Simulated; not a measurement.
Run report: SrTe, single-point calculation

The run: single-point calculation of SrTe (2 atoms in the cell). Method and program: DFT, PBE, plane waves, PAW, no spin polarisation.

The structure was built on a prototype by a generator. The geometry comes from this level: r2SCAN. It belongs to a series of runs on one base structure; here: basis.ecutwfc = 200. Figures and captions count atoms from 1; the log counts them from 0 in places.

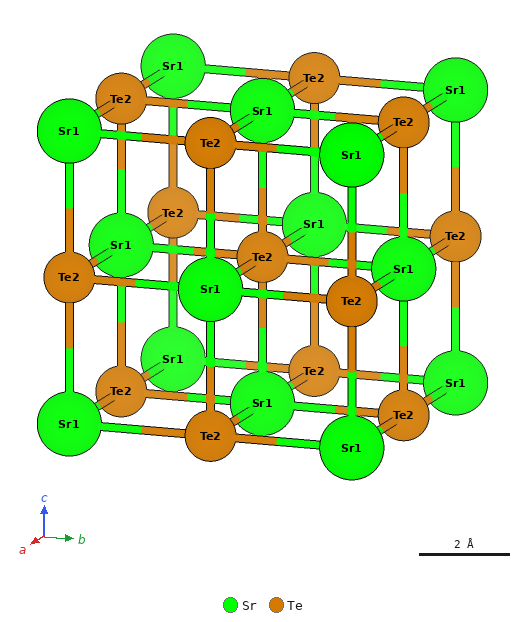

*The input geometry (ball-and-stick view of the cell 4 times as large as that of the calculation, set on its symmetry axes, seen slightly off an axis; atoms are numbered from 1 in the order of the input).*

Near neighbours in the crystal (not all of them lie inside the picture): Sr has 6 Te at 3.35 Å; Te has 6 Sr at 3.35 Å.

## Input
```yaml
crystal:
  lattice:
    - [0.0, 3.3527582052, 3.3527582052]
    - [3.3527582052, 0.0, 3.3527582052]
    - [3.3527582052, 3.3527582052, 0.0]
  atoms:
    - { symbol: Sr, position: [0.0, 0.0, 0.0] }
    - { symbol: Te, position: [0.5, 0.5, 0.5] }
kpoints:
  mp_grid: { grid: [4, 4, 4] }
hamiltonian:
  xc: pbe
scf:
  occupations: { method: fixed }
  n_extra_bands: 4
output:
  forces: true
  stress: true
  eigenvalues: true
basis:
  ecutwfc: 200
```

Launched with:
```bash
dft run input.yaml --threads 4 --pin off --max-ram 3686MiB --backend cpu --events-out ev --progress --plain --runs-dir out
```

## Output
```
Warning: basis.ecutwfc = 200 eV is below the records' recommended 420 eV, and the density's cutoff is lower with it unless basis.ecutrho_ratio is high enough to keep the records' density cutoff: compare with a run at a higher cutoff
scf.n_extra_bands = 4 over 13 filled bands (N_el = 26.0): the run solves 17 bands
Engine: dft, x86_64-unknown-linux-gnu
Pseudopotentials: kind: paw
Pseudopotential: Sr, paw, valence charge 10, recommended cutoff 420 eV (normal), Sr.paw
Pseudopotential: Te, paw, valence charge 16, recommended cutoff 420 eV (normal), Te.paw
Functional definition: PBE
  parameter kappa = 0.804
  parameter beta = 0.06672455060314922
  exchange = pbe_x(kappa = kappa, mu = beta*pi^2/3)
  correlation = pbe_c(beta = beta)
Crystal: 2 atoms, lattice volume = 75.377 Å³
Basis set: ecut = 200 eV, 531 PW (Γ), exchange–correlation on 48×48×48 points (8 copies of the dense FFT grid, shifted against one another)
Bands: 17, of which v1, the nominal top of the filled ones, is band 13 counted from 1 (12 counted from 0)
Symmetry: 48 space group operations
Space group: Fm-3m (ITA 225), of the structure as read, at distance tolerance 4.2e-5 Å
k-points: 8 of 64
Non-local potential: Sr, projectors of the file, l = 0: 3, l = 1: 2, l = 2: 2
Non-local potential: Te, projectors of the file, l = 0: 2, l = 1: 2, l = 2: 2, l = 3: 2
PAW form: soft (Blöchl's): semilocal exchange-correlation on the pseudo side does not see the compensation charge
PAW one-centre angular grid: Sr, 110 points (default); XC on 64 Gauss nodes
PAW one-centre angular grid: Te, 590 points (default); XC on 64 Gauss nodes
Initial density: superposition of atomic densities (neutral atoms: chi_scale 0, normalization atom), corrected by the library's trained network
Initial wavefunctions: pseudopotential atomic-orbital guess
Functional: x = pbe(κ = 0.804, μ = 0.2195149727645171), c = pbe(β = 0.06672455060314922)
SCF iter   1: F=—  HF=-10520.318380 eV  |F-HF|=—  |Δ(HF+E_count)|=         —  Δρ=3.55e-2  dr2=4.56e-1  ethr=1.77e-3  ⟨swp⟩=4.1  Hψ=679  notcnv=0  defer=7
preconditioner: auto → none  [insulator: Δε(μ)=1.769 eV  Ē_g=7.883 eV  n_scr=14 (ndim 8)  ℏωp=12.1 eV  f_vac=0.004  ε∞_Penn≈3.4]
SCF iter   2: F=—  HF=-10519.799820 eV  |F-HF|=—  |Δ(HF+E_count)|=   5.19e-1  Δρ=1.30e-2  dr2=6.21e-2  ethr=1.75e-3  ⟨swp⟩=2.0  Hψ=326  notcnv=0  defer=10
SCF iter   3: F=—  HF=-10519.759093 eV  |F-HF|=—  |Δ(HF+E_count)|=   4.07e-2  Δρ=2.66e-3  dr2=6.12e-3  ethr=2.39e-4  ⟨swp⟩=2.1  Hψ=263  notcnv=0  defer=12
SCF iter   4: F=—  HF=-10519.756751 eV  |F-HF|=—  |Δ(HF+E_count)|=   2.34e-3  Δρ=8.13e-4  dr2=2.74e-4  ethr=2.35e-5  ⟨swp⟩=2.6  Hψ=266  notcnv=0  defer=13
SCF iter   5: F=—  HF=-10519.756852 eV  |F-HF|=—  |Δ(HF+E_count)|=   1.02e-4  Δρ=1.09e-4  dr2=1.20e-5  ethr=1.05e-6  ⟨swp⟩=2.0  Hψ=170  notcnv=0  defer=12
SCF iter   6: F=—  HF=-10519.756809 eV  |F-HF|=—  |Δ(HF+E_count)|=   4.35e-5  Δρ=9.13e-6  dr2=4.38e-8  ethr=3.85e-10  ⟨swp⟩=6.1  Hψ=755  notcnv=0
SCF iter   7: F=-10519.756809 eV  HF=-10519.756809 eV  |F-HF|=8.55e-11  |Δ(HF+E_count)|=   2.23e-8  Δρ=7.21e-7  dr2=3.54e-10  ethr=1.69e-10  ⟨swp⟩=2.0  Hψ=413  notcnv=0
SCF 1 converged in 7 iterations: F = -10519.756809 eV  dr2 = 3.54e-10
  greatest PAW one-centre occupation: 1.041 electrons in one spin orbital (limit 2), on the Te atom at site 1 (counted from 0), in its partial waves of l = 2
```

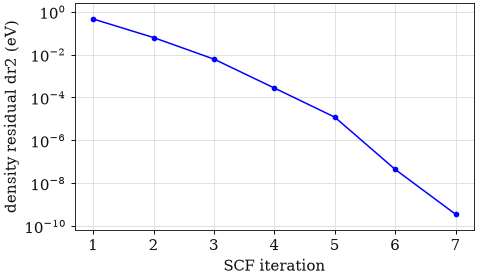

*Convergence of the self-consistent field: density residual dr2 against the SCF iteration.*

The residual falls at every step.

```
SCF converged after 7 iterations
Free energy (F): -10519.756809 eV
Harris-Foulkes:  -10519.756809 eV  (|F-HF|=8.55e-11)
Internal energy: -10519.756809 eV  (E = F + TS)
E sigma→0 (E₀):  -10519.756809 eV
Fermi energy:    6.435561 eV
--- Per-component energies (eV) ---
  E_band       = -395.327121
  E_kinetic    = 448.193937
  E_local      = -2109.927670  (includes V_loc(G=0)·N_el)
  E_nonlocal   = -115.828837
  E_hartree    = 1040.851149
  E_xc         = -301.846187
  E_vxc        = -271.601349  (∫ρ·V_xc dr)
  E_paw        = -7354.226000  (= ΣΔE_a)
  E_vpaw       = -427.844331  (= ΣTr[D̂ρ^β])
  E_aug_tail   = -0.021148  (compensation charges beyond the density's cutoff)
  E_ewald      = -2126.952053
  E_smearing   = -0.000000  (= −TS)
  E_closure    = 0.000000  (closes the sum)
  Σ components = -10519.756809   (vs F -10519.756809, Δ=0.00e0)
--- Forces (eV/Å), atoms counted from 1 ---
  atom   1  Sr    -0.00000000     0.00000000    -0.00000000
  atom   2  Te     0.00000000     0.00000000     0.00000000
  max |Σ_I F_I| component: 4.36e-29 eV/Å
--- Stress (GPa, compression-positive) ---
       -0.887152       0.000000       0.000000
       -0.000000      -0.887152      -0.000000
       -0.000000       0.000000      -0.887152
  P = ⅓ Tr σ = -0.8872 GPa (-8.872 kbar)
--- Band table (eV; the first three rows and the last of 8) ---
  k-point 0: bands = ["-30.4905", "-30.4905", "-30.4905", "-30.4359", "-30.4359", "-28.3539", "-10.2909", "-10.2909", "-10.2909", "-3.6465", "6.4356", "6.4356", "6.4356", "9.1188", "9.8418", "9.8418", "9.8418"]
  k-point 1: bands = ["-30.2170", "-30.2170", "-30.1230", "-30.0637", "-30.0637", "-28.3436", "-10.3181", "-10.2714", "-10.2714", "-3.3697", "4.7862", "5.8532", "5.8532", "9.7341", "10.5890", "10.5890", "11.5224"]
  k-point 2: bands = ["-30.2220", "-30.2220", "-30.0827", "-29.9151", "-29.9151", "-28.3407", "-10.3705", "-10.2717", "-10.2717", "-3.0688", "3.7426", "5.4259", "5.4259", "10.3598", "11.7075", "11.9240", "11.9240"]
  k-point 7: bands = ["-30.2655", "-30.2655", "-30.2630", "-30.1361", "-29.9603", "-28.3412", "-10.3228", "-10.3228", "-10.3125", "-3.1469", "4.9609", "4.9609", "5.0077", "10.4717", "10.4717", "10.9675", "12.1872"]
```

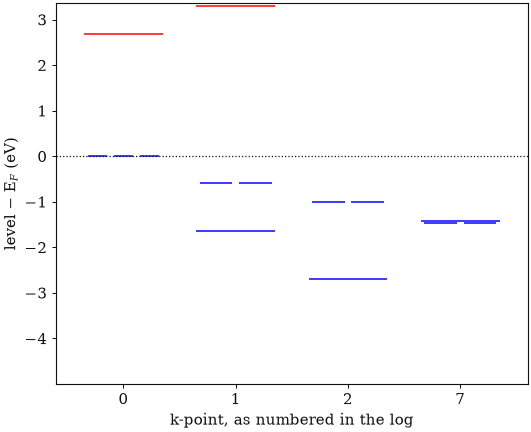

*Kohn–Sham levels near the Fermi level (dotted) at the few k-points that the log prints; levels within 0.02 eV of each other stand side by side.*

Among these points the highest filled and lowest empty levels are 2.68 eV apart; the gap on the full mesh, 1.88 eV, has an edge at a point that isn't printed.

## Key numbers

| quantity | value |
| --- | --- |
| outcome | converged |
| space group (tolerance 0.01 Å) | Fm-3m (225) |
| electrons treated | 26 |
| free energy | −10519.7568 eV |
| Fermi energy | 6.436 eV |
| gap on the k-point mesh | 1.88 eV |
| pressure | −0.89 GPa |
| largest force (length of the vector) | under 0.001 eV/Å |
| hardware | 4 threads of an x86-64 CPU, shared host |
| wall time | 1.3 s (CPU time 1.6 s) |
| peak memory | 0.3 GiB |

Settings chosen away from the usual ones: basis.ecutwfc = 200. Warnings of the run: the cutoff is below the recommended one.
